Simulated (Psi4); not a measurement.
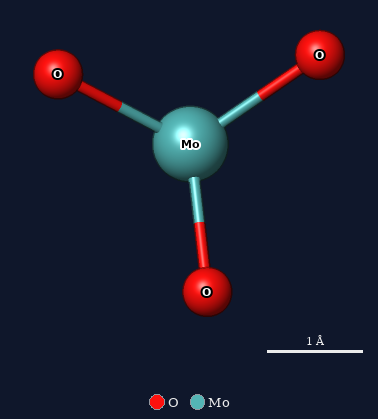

Figure 1. The input geometry (ball-and-stick view, seen on its broad side). Sticks mark near contacts. Bond lengths as drawn: Mo–O 1.69 Å.

# Run report: MoO$_{3}$, single-point calculation

MoO$_{3}$, computed with B3LYP/def2-TZVP, RKS, core potentials def2 (Psi4 1.11).

The geometry comes from this level: PBE0-D4/def2-TZVP.

## The input (run.py)
```python
import psi4

psi4.set_memory(1600000000)
psi4.set_num_threads(1)
psi4.core.set_output_file('moo3.out', False)

mol = psi4.geometry("""
O     -0.968000    -0.149800     1.262500
Mo    -0.138100    -0.336500    -0.200300
O      1.507000    -0.607600     0.088800
O     -0.345200     1.033600    -1.171400
units angstrom
symmetry c1
""")

options = {'basis': 'def2-TZVP', 'scf_type': 'df', 'damping_percentage': 30}
psi4.set_options(options)

E = psi4.energy("b3lyp")
print(f'total energy {E:.8f} hartree = {E * 27.211386:.5f} eV')
```

Launch command:
```bash
python run.py
```

## Log
```
=> Loading Basis Set <=

    Name: DEF2-TZVP
    Role: ORBITAL
    Keyword: BASIS

    !!!  WARNING: ECP capability is in beta. Please check occupations closely.  !!!

         ---------------------------------------------------------
                                   SCF
                              RKS Reference
                        1 Threads,   1525 MiB Core
         ---------------------------------------------------------

  ==> Geometry <==

    Molecular point group: c1
    Full point group: C1

    Geometry (in Angstrom), charge = 0, multiplicity = 1:

       Center              X                  Y                   Z               Mass
    ------------   -----------------  -----------------  -----------------  -----------------
         O           -0.896570077920     0.045740093436     1.377195663805    15.994914619570
         MO          -0.066670077920    -0.140959906564    -0.085604336195    97.905404820000
         O            1.578429922080    -0.412059906564     0.203495663805    15.994914619570
         O           -0.273770077920     1.229140093436    -1.056704336195    15.994914619570

  Running in c1 symmetry.

  Rotational constants: A =      0.23711  B =      0.23709  C =      0.13665 [cm^-1]
  Rotational constants: A =   7108.42777  B =   7107.84231  C =   4096.80052 [MHz]
  Nuclear repulsion =  141.662163783728460

  Charge       = 0
  Multiplicity = 1
  Electrons    = 38
  Nalpha       = 19
  Nbeta        = 19

  ==> Algorithm <==

  SCF Algorithm Type is DF.
  DIIS enabled.
  MOM disabled.
  Fractional occupation disabled.
  Guess Type is SAD.
  Energy threshold   = 1.00e-06
  Density threshold  = 1.00e-06
  Integral threshold = 1.00e-12

  ==> Primary Basis <==

  Basis Set: DEF2-TZVP
    Blend: DEF2-TZVP
    Number of shells: 47
    Number of basis functions: 133
    Number of Cartesian functions: 154
    Spherical Harmonics?: true
    Max angular momentum: 3

  Core potential: DEF2-TZVP
    Number of shells: 4
    Number of ECP primitives: 14
    Number of ECP core electrons: 28
    Max angular momentum: 3

  ==> DFT Potential <==

   => LibXC <=

    Version 7.1.2

   => Composite Functional: B3LYP <=

    B3LYP Hyb-GGA Exchange-Correlation Functional

    Deriv               =              1
    GGA                 =           TRUE
    Meta                =          FALSE

    Exchange Hybrid     =           TRUE
    MP2 Hybrid          =          FALSE

   => Exchange Functionals <=

    0.0800   Slater exchange
    0.7200         Becke 88

   => Exact (HF) Exchange <=

    0.2000               HF

   => Correlation Functionals <=

    0.1900   Vosko, Wilk & Nusair (VWN5_RPA)
    0.8100   Lee, Yang & Parr

   => LibXC Density Thresholds  <==

    XC_HYB_GGA_XC_B3LYP:  1.00E-15

   => Molecular Quadrature <=

    Radial Scheme          =       TREUTLER
    Pruning Scheme         =           NONE
    Nuclear Scheme         =       TREUTLER

    Blocking Scheme        =         OCTREE
    BS radius alpha        =              1
    Pruning alpha          =              1
    Radial Points          =             75
    Spherical Points       =            302
    Total Points           =          87878
    Total Blocks           =            735
    Max Points             =            253
    Max Functions          =            129
    Weights Tolerance      =       1.00E-15

   => Loading Basis Set <=

    Name: (DEF2-TZVP AUX)
    Role: JKFIT
    Keyword: DF_BASIS_SCF

  ==> Integral Setup <==

  DFHelper Memory: AOs need 0.070 GiB; user supplied 0.871 GiB.
  SCF_SUBTYPE=INCORE selected. In-core MEM_DF algorithm will be used.
  Using in-core AOs.

  ==> MemDFJK: Density-Fitted J/K Matrices <==

    J tasked:                   Yes
    K tasked:                   Yes
    wK tasked:                   No
    Memory [MiB]:               891
    Algorithm:                 Core
    Schwarz Cutoff:           1E-12
    Mask sparsity (%):       1.9786
    Fitting Condition:        1E-10

   => Auxiliary Basis Set <=

  Basis Set: (DEF2-TZVP AUX)
    Blend: DEF2-UNIVERSAL-JKFIT
    Number of shells: 124
    Number of basis functions: 486
    Number of Cartesian functions: 663
    Spherical Harmonics?: true
    Max angular momentum: 6

  Cached 100.0% of DFT collocation blocks in 0.247 [GiB].

  Minimum eigenvalue in the overlap matrix is 2.3712111418E-03.
  Reciprocal condition number of the overlap matrix is 4.7960201665E-04.
    Using symmetric orthogonalization.

  ==> Pre-Iterations <==

  SCF Guess: Superposition of Atomic Densities via on-the-fly atomic UHF (no occupation information).

   -------------------------
    Irrep   Nso     Nmo
   -------------------------
     A        133     133
   -------------------------
    Total     133     133
   -------------------------

  ==> Iterations <==

                           Total Energy        Delta E     RMS |[F,P]|

   @DF-RKS iter SAD:  -293.20466198417915   -2.93205e+02   0.00000e+00
   @DF-RKS iter   1:  -292.67847089331264    5.26191e-01   1.41403e-02 ADIIS/DIIS
   @DF-RKS iter   2:  -278.48138317167758    1.41971e+01   4.25725e-02 ADIIS/DIIS/DAMP=30%
   @DF-RKS iter   3:  -291.59568758422228   -1.31143e+01   9.28928e-03 ADIIS/DIIS/DAMP=30%
   @DF-RKS iter   4:  -292.25038190986879   -6.54694e-01   1.11257e-02 ADIIS/DIIS/DAMP=30%
   @DF-RKS iter   5:  -293.13984781476319   -8.89466e-01   1.01842e-02 ADIIS/DIIS/DAMP=30%
   @DF-RKS iter   6:  -293.38798685644321   -2.48139e-01   9.57957e-03 ADIIS/DIIS/DAMP=30%
   @DF-RKS iter   7:  -293.69567860026348   -3.07692e-01   3.66412e-03 ADIIS/DIIS/DAMP=30%
   @DF-RKS iter   8:  -293.96815467982941   -2.72476e-01   4.14219e-03 ADIIS/DIIS/DAMP=30%
   @DF-RKS iter   9:  -294.00893386706093   -4.07792e-02   3.01983e-03 ADIIS/DIIS/DAMP=30%
   @DF-RKS iter  10:  -294.02947221942753   -2.05384e-02   1.86868e-03 ADIIS/DIIS/DAMP=30%
   @DF-RKS iter  11:  -294.02936083925107    1.11380e-04   6.32869e-04 ADIIS/DIIS/DAMP=30%
   @DF-RKS iter  12:  -294.08135174086050   -5.19909e-02   4.37399e-04 ADIIS/DIIS/DAMP=30%
   @DF-RKS iter  13:  -294.06402908907944    1.73227e-02   2.37018e-04 ADIIS/DIIS/DAMP=30%
   @DF-RKS iter  14:  -294.06605328136635   -2.02419e-03   1.11875e-04 ADIIS/DIIS/DAMP=30%
   @DF-RKS iter  15:  -294.06499686124130    1.05642e-03   5.83913e-05 DIIS/DAMP=30%
   @DF-RKS iter  16:  -294.06429597481042    7.00886e-04   5.01580e-05 DIIS/DAMP=30%
   @DF-RKS iter  17:  -294.06488536931994   -5.89395e-04   3.03085e-05 DIIS/DAMP=30%
   @DF-RKS iter  18:  -294.06429618477017    5.89185e-04   5.01375e-06 DIIS/DAMP=30%
   @DF-RKS iter  19:  -294.06526560092823   -9.69416e-04   1.24295e-05 DIIS/DAMP=30%
   @DF-RKS iter  20:  -294.06532329867645   -5.76977e-05   6.54005e-06 DIIS/DAMP=30%
   @DF-RKS iter  21:  -294.06532146106707    1.83761e-06   2.98489e-06 DIIS/DAMP=30%
   @DF-RKS iter  22:  -294.06547477593449   -1.53315e-04   2.17355e-06 DIIS/DAMP=30%
   @DF-RKS iter  23:  -294.06558305879804   -1.08283e-04   1.90310e-06 DIIS/DAMP=30%
   @DF-RKS iter  24:  -294.06554569625621    3.73625e-05   7.95358e-07 DIIS/DAMP=30%
   @DF-RKS iter  25:  -294.06559146325583   -4.57670e-05   5.73086e-07 DIIS/DAMP=30%
   @DF-RKS iter  26:  -294.06559517648253   -3.71323e-06   4.65065e-07 DIIS/DAMP=30%
   @DF-RKS iter  27:  -294.06559668775020   -1.51127e-06   4.05868e-07 DIIS/DAMP=30%
   @DF-RKS iter  28:  -294.06559307434605    3.61340e-06   5.57355e-08 DIIS/DAMP=30%
   @DF-RKS iter  29:  -294.06559473401234   -1.65967e-06   1.34916e-08 DIIS/DAMP=30%
   @DF-RKS iter  30:  -294.06560000505306   -5.27104e-06   4.00719e-08 DIIS/DAMP=30%
   @DF-RKS iter  31:  -294.06559902967598    9.75377e-07   9.35722e-09 DIIS/DAMP=30%
  Energy and wave function converged.

  ==> Post-Iterations <==

   Electrons on quadrature grid:
      Ntotal   =   38.0000012016 ; deviation = 1.202e-06

    Orbital Energies [Eh]
    ---------------------

    Doubly Occupied:

       1A    -19.161424     2A    -19.161408     3A    -19.161401
       4A     -2.699224     5A     -1.711253     6A     -1.711240
       7A     -1.701450     8A     -0.941356     9A     -0.925400
      10A     -0.925384    11A     -0.450524    12A     -0.450519
      13A     -0.425011    14A     -0.424993    15A     -0.421042
      16A     -0.347623    17A     -0.331478    18A     -0.331474
      19A     -0.324220

    Virtual:

      20A     -0.187492    21A     -0.098873    22A     -0.098867
      23A     -0.022818    24A      0.005778    25A      0.005782
      26A      0.036490    27A      0.036493    28A      0.037440
      29A      0.111272    30A      0.204050    31A      0.229238
      32A      0.229239    33A      0.281048    34A      0.281056
      35A      0.289819    36A      0.326380    37A      0.326383
      38A      0.470341    39A      0.470349    40A      0.477798
      41A      0.528784    42A      0.528790    43A      0.533059
      44A      0.560077    45A      0.613895    46A      0.613903
      47A      0.856504    48A      0.863637    49A      0.863645
      50A      1.041534    51A      1.081819    52A      1.084148
      53A      1.084161    54A      1.133103    55A      1.139213
      56A      1.139219    57A      1.186774    58A      1.261287
      59A      1.261296    60A      1.350427    61A      1.350431
      62A      1.355529    63A      1.449716    64A      1.466608
      65A      1.466618    66A      1.599336    67A      1.599343
      68A      1.626007    69A      1.663175    70A      1.780375
      71A      1.780450    72A      1.982373    73A      2.030416
      74A      2.030442    75A      2.042764    76A      2.069187
      77A      2.069217    78A      2.256629    79A      2.256630
      80A      2.273387    81A      2.629211    82A      2.645412
      83A      2.645419    84A      2.665320    85A      2.734595
      86A      2.734625    87A      2.951546    88A      3.037929
      89A      3.037935    90A      3.606778    91A      3.964909
      92A      3.965013    93A      5.058408    94A      5.067960
      95A      5.067980    96A      5.095219    97A      5.095418
      98A      5.095456    99A      5.096490   100A      5.096563
     101A      5.099068   102A      5.113969   103A      5.113982
     104A      5.121873   105A      5.153824   106A      5.153853
     107A      5.182544   108A      5.236747   109A      5.236780
     110A      5.322274   111A      5.343396   112A      5.343464
     113A      5.533552   114A      6.176248   115A      6.179972
     116A      6.180233   117A      6.230694   118A      6.247985
     119A      6.248022   120A      6.361593   121A      6.392768
     122A      6.392842   123A      6.443535   124A      6.568154
     125A      6.568190   126A      6.803222   127A      6.880560
     128A      6.880633   129A     24.705778   130A     43.404883
     131A     43.570221   132A     43.570258   133A     84.254494

    Final Occupation by Irrep:
              A
    DOCC [    19 ]
    NA   [    19 ]
    NB   [    19 ]

  @DF-RKS Final Energy:  -294.06559902967598

   => Energetics <=

    Nuclear Repulsion Energy =            141.6621637837284595
    One-Electron Energy =                -708.7529705146000651
    Two-Electron Energy =                 300.2632267632899925
    DFT Exchange-Correlation Energy =     -27.2380190620943914
    Empirical Dispersion Energy =           0.0000000000000000
    VV10 Nonlocal Energy =                  0.0000000000000000
    Total Energy =                       -294.0655990296759796

Computation Completed

Properties will be evaluated at   0.000000,   0.000000,   0.000000 [a0]

Properties computed using the SCF density matrix

 Multipole Moments:

 ------------------------------------------------------------------------------------
     Multipole            Electronic (a.u.)      Nuclear  (a.u.)        Total (a.u.)
 ------------------------------------------------------------------------------------

 L = 1.  Multiply by 2.5417464519 to convert [e a0] to [Debye]
 Dipole X            :         -5.1397006            4.4055885           -0.7341121
 Dipole Y            :        -10.8665996            9.3146935           -1.5519060
 Dipole Z            :         -6.5993970            5.6567727           -0.9426243
 Magnitude           :                                                    1.9585386

 ------------------------------------------------------------------------------------

	total time  =         15 seconds =       0.25 minutes
```

## Standard output
```
total energy -294.06559903 hartree = -8001.93252 eV
```

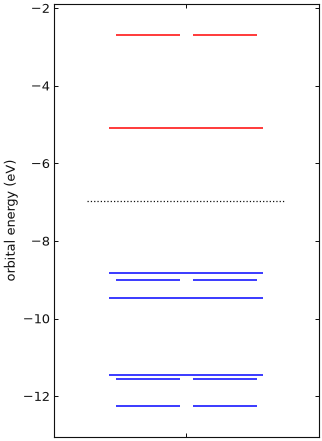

Figure 2. Orbital energies near the frontier; the dotted line parts filled from empty levels, and levels within 0.02 eV of each other stand side by side. Highest filled −8.82 eV, lowest empty −5.10 eV, 3.72 eV apart.

## Results in brief

```json
{"quantity": "outcome", "value": "converged"}
{"quantity": "total energy", "value": "−294.065599 hartree"}
{"quantity": "basis functions", "value": "133"}
{"quantity": "HOMO", "value": "−8.82 eV"}
{"quantity": "LUMO", "value": "−5.10 eV"}
{"quantity": "dipole moment", "value": "4.98 D"}
{"quantity": "hardware", "value": "1 thread of Intel Xeon @ 2.90GHz (Ice Lake), 16 GiB of memory available, shared host"}
{"quantity": "wall time", "value": "17 s"}
{"quantity": "peak memory", "value": "0.53 GiB"}
```
